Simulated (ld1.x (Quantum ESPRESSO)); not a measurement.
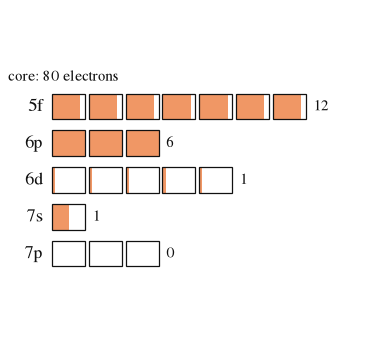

**Figure 1.** The valence shells of the reference configuration: a box for each of the 2l + 1 orbitals, shaded by the share of the shell that is filled, with the electron count at the right. The shells are those of the unaltered input.

## Run report: Fm, pseudopotential generation

- system: fermium (Fm, Z = 100), core [Xe] 4f14 5d10 6s2, reference valence 5f12 6p6 6d1 7s1 7p0, valence charge 20. (This line and the method describe the unaltered input from which the odd one was made.)
- method: TM potential, PW91, scalar-relativistic, made with ld1.x (Quantum ESPRESSO) 7.5

**Input**
```
 &input
   title='Fm', zed=100., rel=1, dft='PW91', iswitch=3,
   config='[Rn] 5f12 6d1 7s1 7p0',
   nld=4, rlderiv=3.90, eminld=-4.0, emaxld=5.0, deld=0.02
 /
 &inputp
   pseudotype=2, tm=.true., lloc=2,
   nlcc=.true.,
   file_pseudopw='Fm.UPF', file_wfcaegen='ae.wfc', file_wfcncgen='nc.wfc', file_beta='beta', file_chi='chi'
 /
4
7S  1  0   1.00   0.00  3.00  3.00  0.0
6P  2  1   6.00   0.00  1.90  1.90  0.0
5F  4  3  12.00   0.00  1.05  1.05  0.0
6D  3  2   1.00   0.00  3.60  3.60  0.0
 &test
   configts(1)='6p6 6d1 7s1 7p0'
 /
```

Command:
```bash
ld1.x < Fm.in > Fm.out
```

**Log**
```
     Program LD1 v.7.5
     --------------------------- All-electron run ----------------------------

     Fm
     scalar relativistic calculation

     atomic number is100.00
     dft =PW91   lsd =0 sic =0 latt =0  beta=0.20 tr2=1.0E-14
     Exchange-correlation= PW91
                           (   1   4   2   2   0   0   0)
     mesh =1297 r(mesh) =  98.97129 a.u. xmin = -7.00 dx = 0.01250
     1 Ry =  13.60569312 eV, c = 137.03599908

     n l     nl                  e(Ry)          e(Ha)          e(eV)
     1 0     1S 1( 2.00)    -10510.5691     -5255.2845   -143003.5776
     2 0     2S 1( 2.00)     -2030.8389     -1015.4194    -27630.9707
     2 1     2P 1( 6.00)     -1627.7147      -813.8573    -22146.1862
     3 0     3S 1( 2.00)      -525.9025      -262.9512     -7155.2680
     3 1     3P 1( 6.00)      -416.2723      -208.1362     -5663.6735
     4 0     4S 1( 2.00)      -140.1821       -70.0910     -1907.2740
     4 1     4P 1( 6.00)      -104.5587       -52.2794     -1422.5939
     3 2     3D 1(10.00)      -334.1725      -167.0862     -4546.6479
     5 0     5S 1( 2.00)       -32.1593       -16.0796      -437.5494
     5 1     5P 1( 6.00)       -20.7507       -10.3753      -282.3272
     4 2     4D 1(10.00)       -73.2809       -36.6405      -997.0375
     6 0     6S 1( 2.00)        -4.4265        -2.2133       -60.2259
     5 2     5D 1(10.00)       -10.0458        -5.0229      -136.6803
     4 3     4F 1(14.00)       -41.6473       -20.8236      -566.6400
     6 1     6P 1( 6.00)        -1.8437        -0.9219       -25.0855
     5 3     5F 1(12.00)        -0.3775        -0.1888        -5.1366
     6 2     6D 1( 1.00)        -0.0549        -0.0274        -0.7468
     7 0     7S 1( 1.00)        -0.3154        -0.1577        -4.2908
     7 1     7P 1( 0.00)        -0.0793        -0.0396        -1.0786

     final scf error:  7.0E-15 reached in  41 iterations

     Etot =  -69472.156871 Ry,  -34736.078436 Ha, -945216.846985 eV

     Ekin =   85385.423197 Ry,   42692.711599 Ha, 1161727.865201 eV
     Encl = -179285.922567 Ry,  -89642.961283 Ha,-2439309.243715 eV
     Eh   =   25535.310682 Ry,   12767.655341 Ha,  347425.600936 eV
     Exc  =   -1106.968184 Ry,    -553.484092 Ha,  -15061.069408 eV

     normalization and overlap integrals

     s(1S/1S) =  1.000000  <r> =   0.0120  <r2> =    0.0002  r(max) =   0.0069
     s(2S/2S) =  1.000000  <r> =   0.0502  <r2> =    0.0030  r(max) =   0.0421
     s(2P/2P) =  1.000000  <r> =   0.0481  <r2> =    0.0028  r(max) =   0.0372
     s(3S/3S) =  1.000000  <r> =   0.1299  <r2> =    0.0194  r(max) =   0.1203
     s(3P/3P) =  1.000000  <r> =   0.1364  <r2> =    0.0216  r(max) =   0.1249
     s(4S/4S) =  1.000000  <r> =   0.2790  <r2> =    0.0878  r(max) =   0.2678
     s(4P/4P) =  1.000000  <r> =   0.3047  <r2> =    0.1054  r(max) =   0.2886
     s(3D/3D) =  1.000000  <r> =   0.1247  <r2> =    0.0181  r(max) =   0.1023
     s(5S/5S) =  1.000000  <r> =   0.5659  <r2> =    0.3580  r(max) =   0.5392
     s(5P/5P) =  1.000000  <r> =   0.6432  <r2> =    0.4643  r(max) =   0.6110
     s(4D/4D) =  1.000000  <r> =   0.3149  <r2> =    0.1139  r(max) =   0.2922
     s(6S/6S) =  1.000000  <r> =   1.2508  <r2> =    1.7509  r(max) =   1.1415
     s(5D/5D) =  1.000000  <r> =   0.7431  <r2> =    0.6272  r(max) =   0.6753
     s(4F/4F) =  1.000000  <r> =   0.3047  <r2> =    0.1078  r(max) =   0.2484
     s(6P/6P) =  1.000000  <r> =   1.6126  <r2> =    2.9459  r(max) =   1.3942
     s(5F/5F) =  1.000000  <r> =   1.1254  <r2> =    1.5995  r(max) =   0.8248
     s(6D/6D) =  1.000000  <r> =   4.4119  <r2> =   26.3375  r(max) =   2.4469
     s(7S/7S) =  1.000000  <r> =   3.8411  <r2> =   16.8709  r(max) =   3.1814
     s(7P/7P) =  1.000000  <r> =   6.6562  <r2> =   52.1596  r(max) =   5.1158

     ------------------------ End of All-electron run ------------------------

     --------------------- Generating NC pseudopotential ---------------------

      Generating local pot.: lloc=2, matching radius rcloc =   3.6000

      Computing core charge for nlcc:

       r > 0.81 : true rho core
       r < 0.81 : rho core = a sin(br)/r    a=  54.69  b=   3.12

      Integrated core pseudo-charge :  21.69

      Wfc   7S  rcut= 2.989  Using Troullier-Martins method

      Wfc   6P  rcut= 1.906  Using Troullier-Martins method

      Wfc   5F  rcut= 1.046  Using Troullier-Martins method

     ------------------- End of pseudopotential generation -------------------

     --------------------------- All-electron run ----------------------------

     Fm
     scalar relativistic calculation

     atomic number is100.00
     dft =PW91   lsd =0 sic =0 latt =0  beta=0.20 tr2=1.0E-14
     Exchange-correlation= PW91
                           (   1   4   2   2   0   0   0)
     mesh =1297 r(mesh) =  98.97129 a.u. xmin = -7.00 dx = 0.01250
     1 Ry =  13.60569312 eV, c = 137.03599908

     n l     nl                  e(Ry)          e(Ha)          e(eV)
     1 0     1S 1( 2.00)    -10510.5691     -5255.2845   -143003.5776
     2 0     2S 1( 2.00)     -2030.8389     -1015.4194    -27630.9707
     2 1     2P 1( 6.00)     -1627.7147      -813.8573    -22146.1862
     3 0     3S 1( 2.00)      -525.9025      -262.9512     -7155.2680
     3 1     3P 1( 6.00)      -416.2723      -208.1362     -5663.6735
     4 0     4S 1( 2.00)      -140.1821       -70.0910     -1907.2740
     4 1     4P 1( 6.00)      -104.5587       -52.2794     -1422.5939
     3 2     3D 1(10.00)      -334.1725      -167.0862     -4546.6479
     5 0     5S 1( 2.00)       -32.1593       -16.0796      -437.5494
     5 1     5P 1( 6.00)       -20.7507       -10.3753      -282.3272
     4 2     4D 1(10.00)       -73.2809       -36.6405      -997.0375
     6 0     6S 1( 2.00)        -4.4265        -2.2133       -60.2259
     5 2     5D 1(10.00)       -10.0458        -5.0229      -136.6803
     4 3     4F 1(14.00)       -41.6473       -20.8236      -566.6400
     6 1     6P 1( 6.00)        -1.8437        -0.9219       -25.0855
     5 3     5F 1(12.00)        -0.3775        -0.1888        -5.1366
     6 2     6D 1( 1.00)        -0.0549        -0.0274        -0.7468
     7 0     7S 1( 1.00)        -0.3154        -0.1577        -4.2908
     7 1     7P 1( 0.00)        -0.0793        -0.0396        -1.0786

     final scf error:  7.0E-15 reached in  41 iterations

     Etot =  -69472.156871 Ry,  -34736.078436 Ha, -945216.846985 eV

     Ekin =   85385.423197 Ry,   42692.711599 Ha, 1161727.865201 eV
     Encl = -179285.922567 Ry,  -89642.961283 Ha,-2439309.243715 eV
     Eh   =   25535.310682 Ry,   12767.655341 Ha,  347425.600936 eV
     Exc  =   -1106.968184 Ry,    -553.484092 Ha,  -15061.069408 eV

     normalization and overlap integrals

     s(1S/1S) =  1.000000  <r> =   0.0120  <r2> =    0.0002  r(max) =   0.0069
     s(2S/2S) =  1.000000  <r> =   0.0502  <r2> =    0.0030  r(max) =   0.0421
     s(2P/2P) =  1.000000  <r> =   0.0481  <r2> =    0.0028  r(max) =   0.0372
     s(3S/3S) =  1.000000  <r> =   0.1299  <r2> =    0.0194  r(max) =   0.1203
     s(3P/3P) =  1.000000  <r> =   0.1364  <r2> =    0.0216  r(max) =   0.1249
     s(4S/4S) =  1.000000  <r> =   0.2790  <r2> =    0.0878  r(max) =   0.2678
     s(4P/4P) =  1.000000  <r> =   0.3047  <r2> =    0.1054  r(max) =   0.2886
     s(3D/3D) =  1.000000  <r> =   0.1247  <r2> =    0.0181  r(max) =   0.1023
     s(5S/5S) =  1.000000  <r> =   0.5659  <r2> =    0.3580  r(max) =   0.5392
     s(5P/5P) =  1.000000  <r> =   0.6432  <r2> =    0.4643  r(max) =   0.6110
     s(4D/4D) =  1.000000  <r> =   0.3149  <r2> =    0.1139  r(max) =   0.2922
     s(6S/6S) =  1.000000  <r> =   1.2508  <r2> =    1.7509  r(max) =   1.1415
     s(5D/5D) =  1.000000  <r> =   0.7431  <r2> =    0.6272  r(max) =   0.6753
     s(4F/4F) =  1.000000  <r> =   0.3047  <r2> =    0.1078  r(max) =   0.2484
     s(6P/6P) =  1.000000  <r> =   1.6126  <r2> =    2.9459  r(max) =   1.3942
     s(5F/5F) =  1.000000  <r> =   1.1254  <r2> =    1.5995  r(max) =   0.8248
     s(6D/6D) =  1.000000  <r> =   4.4119  <r2> =   26.3375  r(max) =   2.4469
     s(7S/7S) =  1.000000  <r> =   3.8411  <r2> =   16.8709  r(max) =   3.1814
     s(7P/7P) =  1.000000  <r> =   6.6562  <r2> =   52.1596  r(max) =   5.1158

     ------------------------ End of All-electron run ------------------------

     Computing logarithmic derivative in   3.91024
     Computing logarithmic derivative in   3.91024
     Computing the partial wave expansion
     R is outside the sphere for l=    0 j= 0.00
     R is outside the sphere for l=    1 j= 0.00
       no projector for channel:   2
     R is outside the sphere for l=    3 j= 0.00

     ---------------------- Testing the pseudopotential ----------------------

     Fm
     scalar relativistic calculation

     atomic number is100.00   valence charge is  8.00
     dft =PW91   lsd =0 sic =0 latt =0  beta=0.20 tr2=1.0E-14
     mesh =1297 r(mesh) =  98.97129 xmin = -7.00 dx = 0.01250

     n l     nl             e AE (Ry)        e PS (Ry)    De AE-PS (Ry)
     2 1     6P   1( 6.00)       -1.84375       -1.84376        0.00001
     3 2     6D   1( 1.00)       -0.05489       -0.05492        0.00003
     1 0     7S   1( 1.00)       -0.31537       -0.31537        0.00000
     3 1     7P   1( 0.00)       -0.07928       -0.08001        0.00073

     eps = 7.2E-15  iter = 27

     Etot =  -69472.156871 Ry,  -34736.078436 Ha, -945216.846985 eV
     Etotps =   -95.382216 Ry,     -47.691108 Ha,   -1297.741165 eV

     Ekin =      14.329271 Ry,       7.164636 Ha,     194.959664 eV
     Encl =     -68.409472 Ry,     -34.204736 Ha,    -930.758282 eV
     Ehrt =      27.966666 Ry,      13.983333 Ha,     380.505882 eV
     Ecxc =     -65.382300 Ry,     -32.691150 Ha,    -889.571511 eV
     (Ecc =     -57.095354 Ry,     -28.547677 Ha,    -776.821870 eV)
     Epseu=      -3.886382 Ry,      -1.943191 Ha,     -52.876919 eV

     ---------------------- End of pseudopotential test ----------------------
```

**Outcome**

- outcome: generated
- hardware: 1 CPU thread, shared host
- wall time: 0.99 s

**What is odd here**

One thing in this input was made odd on purpose: 5f left out of the test configuration. The program ran to the end. The all-electron atom is untouched: its total energy equals that from the unaltered input (−69472.1569 Ry). The pseudo-atom's total energy moves by +220 Ry, so the potential, or the configuration in which it is tested, is another one. The pseudo-atom meets the occupied all-electron levels that the test lists within 0.00003 Ry. No test for ghost states or cutoffs was run on this potential, so its soundness isn't shown.
